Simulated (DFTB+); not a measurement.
C2H10B4Si: energy and gradient calculation

- system: C2H10B4Si
- method: GFN1-xTB, R-SCC, dispersion built in (DFTB+ 25.1)

The geometry comes from this level: GFN2-xTB.

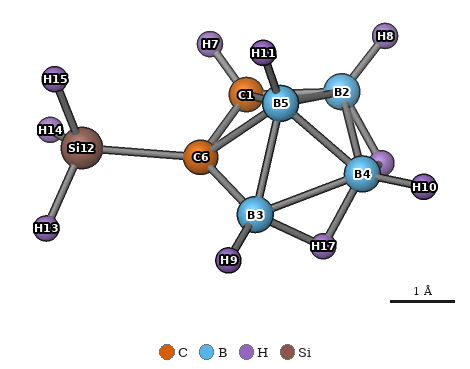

*The input geometry (ball-and-stick view, seen at a tilt; atoms are numbered from 1 in the order of the input).*

Bond lengths as drawn: B–B 1.72 to 1.82 Å, B–C 1.51 to 1.78 Å, B–H 1.17 to 1.34 Å, C–C 1.43 Å, C–H 1.09 Å, C–Si 1.88 Å and H–Si 1.47 Å.

## Input file (dftb_in.hsd)
```
Geometry = GenFormat {
  <<< "mol.gen"
}

Hamiltonian = xTB {
  Method = "GFN1-xTB"
  MaxSCCIterations = 100
  Mixer = Anderson {}
  Filling = Fermi {
    Temperature [K] = 300
  }
}

Analysis {
  PrintForces = Yes
}

Options {
  WriteResultsTag = Yes
}

ParserOptions {
  ParserVersion = 14
}
```

## File mol.gen
```
17 C
C B H Si
   1  1     -1.015290     -0.601560      0.304690
   2  2     -1.336710      0.501740      1.288970
   3  2      0.693100      0.993770     -0.551630
   4  2     -0.107070      1.782880      0.879320
   5  2      0.416870      0.145360      1.009740
   6  1      0.020520     -0.368810     -0.651780
   7  3     -1.375070     -1.619500      0.416170
   8  3     -2.001780      0.368580      2.245000
   9  3      1.683620      1.282770     -1.107250
  10  3      0.218010      2.727770      1.493540
  11  3      1.170050     -0.456630      1.670730
  12  4      0.674070     -1.828820     -1.639640
  13  3      1.446760     -1.336930     -2.784980
  14  3     -0.487380     -2.593480     -2.119550
  15  3      1.517170     -2.721440     -0.834140
  16  3     -1.440960      1.694590      0.811520
  17  3     -0.075900      2.029710     -0.430700
```

Run on 1 thread of AMD EPYC (Zen 5), 32 GiB of memory available, shared host.

Launch command:
```bash
dftb+ > dftb.out
```

## Output
```
|  DFTB+ development version (commit: a23bfb2)

Reading input file 'dftb_in.hsd'
Parser version: 14

--------------------------------------------------------------------------------

Processed input in HSD format written to 'dftb_pin.hsd'

Starting initialization...
--------------------------------------------------------------------------------
OpenMP threads:              1
Chosen random seed:          245569536
Current stacksize:           unlimited
Mode:                        Static calculation
Self consistent charges:     Yes
SCC-tolerance:                 0.100000E-04
Max. scc iterations:                    100
Shell resolved Hubbard:      Yes
Spin polarisation:           No
Nr. of up electrons:            17.000000
Nr. of down electrons:          17.000000
Periodic boundaries:         No
Electronic solver:           Relatively robust
Mixer:                       Anderson mixer
Mixing parameter:                  0.050000
Nr. of chrg. vectors to mix:              4
Max. SCC-cycles:                        100
tblite library version:      0.3.0
-> parametrization:          GFN1-xTB
-> repulsion:                Yes
-> dispersion:               Yes
-> halogen bonding:          Yes
-> electrostatics:           Yes
   -> isotropic:             Yes
   -> anisotropic:           No
   -> third-order:           Yes
Electronic temperature:              0.950045E-03 H      0.258520E-01 eV
Initial charges:             Set automatically (system chrg:   0.000E+00)
Included shells:             C:  s, p
                             B:  s, p
                             H:  s, s2
                            Si:  s, p, d
Extra options:
                             Mulliken analysis
                             Force calculation
Force type                   original

--------------------------------------------------------------------------------

***  Geometry step: 0

 iSCC Total electronic   Diff electronic      SCC error
    1   -0.17200826E+02    0.00000000E+00    0.11352719E+01
    2   -0.17201458E+02   -0.17200826E+02    0.11204218E+01
    3   -0.17186799E+02   -0.63163928E-03    0.26551693E+00
    4   -0.17189821E+02    0.14658742E-01    0.26594501E+00
    5   -0.17215561E+02   -0.30222136E-02    0.42651116E-01
    6   -0.17215902E+02   -0.25739059E-01    0.45189306E-01
    7   -0.17216472E+02   -0.34194719E-03    0.17168233E-01
    8   -0.17216570E+02   -0.56910845E-03    0.10049198E-01
    9   -0.17216573E+02   -0.98286679E-04    0.86926217E-02
   10   -0.17216575E+02   -0.27507020E-05    0.77533072E-02
   11   -0.17216576E+02   -0.21194917E-05    0.40680019E-02
   12   -0.17216577E+02   -0.17171150E-05    0.35575323E-02
   13   -0.17216577E+02   -0.12158617E-06    0.15232704E-02
   14   -0.17216577E+02   -0.32833804E-06    0.12007200E-02
   15   -0.17216577E+02   -0.27175857E-06    0.83681007E-03
   16   -0.17216577E+02   -0.25067764E-06    0.63135274E-03
   17   -0.17216578E+02   -0.51194132E-07    0.49420526E-03
   18   -0.17216578E+02   -0.21140547E-07    0.53099932E-03
   19   -0.17216578E+02   -0.35886838E-07    0.44720119E-03
   20   -0.17216578E+02   -0.44955407E-07    0.40690281E-03
   21   -0.17216578E+02   -0.15845281E-08    0.22002522E-03
   22   -0.17216578E+02   -0.39861163E-08    0.20985162E-03
   23   -0.17216578E+02   -0.62693317E-09    0.16383585E-03
   24   -0.17216578E+02   -0.60800431E-09    0.11605589E-03
   25   -0.17216578E+02    0.58471628E-09    0.73155154E-04
   26   -0.17216578E+02    0.28997604E-09    0.45651326E-04
   27   -0.17216578E+02   -0.10854500E-08    0.43987524E-04
   28   -0.17216578E+02   -0.28589042E-09    0.36927060E-04
   29   -0.17216578E+02   -0.79690921E-10    0.24556796E-04
   30   -0.17216578E+02   -0.83584695E-10    0.26199953E-04
   31   -0.17216578E+02   -0.50576432E-10    0.22398509E-04
   32   -0.17216578E+02   -0.16163426E-09    0.20920433E-04
   33   -0.17216578E+02   -0.32684966E-11    0.18521379E-04
   34   -0.17216578E+02   -0.10729195E-11    0.16944204E-04
   35   -0.17216578E+02   -0.89741548E-11    0.15230934E-04
   36   -0.17216578E+02    0.12079227E-12    0.10132710E-04
   37   -0.17216578E+02    0.55067062E-11    0.56419986E-05

Total Energy:                      -16.9871124145 H         -462.2428 eV
Extrapolated to 0K:                -16.9871124145 H         -462.2428 eV
Total Mermin free energy:          -16.9871124145 H         -462.2428 eV
Force related energy:              -16.9871124145 H         -462.2428 eV

--------------------------------------------------------------------------------
--------------------------------------------------------------------------------
SCC                                    +       0.02 ( 77.0%)       0.05 ( 90.0%)
--------------------------------------------------------------------------------
Missing                                +       0.01 ( 23.0%)       0.01 ( 10.0%)
Total                                  =       0.03 (100.0%)       0.06 (100.0%)
--------------------------------------------------------------------------------
```

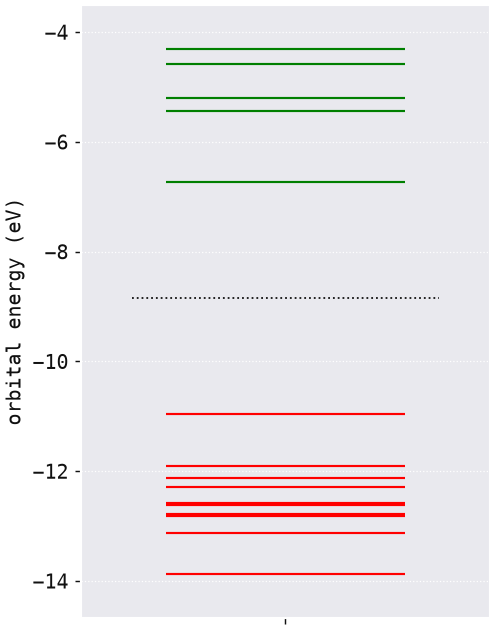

*Orbital energies near the frontier; the dotted line parts filled from empty levels, and levels within 0.02 eV of each other stand side by side.*

Highest filled −10.95 eV, lowest empty −6.72 eV, 4.23 eV apart.

## Summary

- outcome: converged
- Mermin free energy: −16.987112 hartree
- basis functions: 53
- largest force: 0.852 eV/Å
- HOMO: −10.95 eV
- LUMO: −6.72 eV
- dipole moment: 1.70 D
- peak memory: 0.074 GiB

## Remarks

Settings chosen away from the usual ones: mixer.

Run time: the DFTB+ run behind this (17 atoms in its input) took 0.08 s of wall time on one thread of AMD EPYC 9R45 (Zen 5). The machine was shared with other jobs.
